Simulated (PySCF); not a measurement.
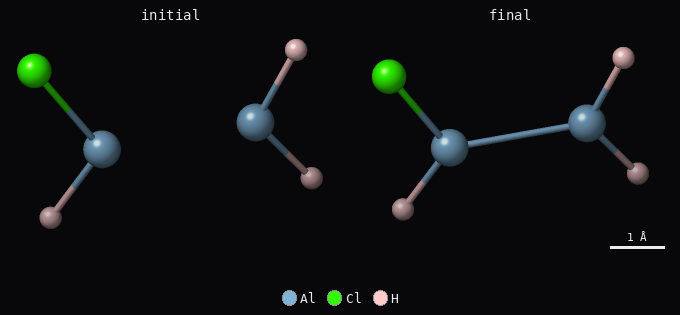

The structure of Al2H3Cl before (left) and after (right) a relaxation, at one scale.

The picture is a ball-and-stick view, seen from a free direction.

Theory: RKS PBE-D4/def2-SVP, density fitting in PySCF 2.14.0. 

Question: What changed between the two?

Answer: The energy falls by 21.9 kcal/mol in 11 geometry steps. The largest move after the best rigid fit is that of the Cl atom, 0.33 Å. By element the largest moves are Cl 0.33 Å, H 0.30 Å, Al 0.16 Å. Near-neighbour distances that change, for instance: Al–Al 2.913 → 2.608 Å, Al–Cl 2.368 → 2.137 Å, Al–H 1.778 → 1.603 Å. The run took 20 s on 2 threads of AMD EPYC 9R45 96-Core (shared host).
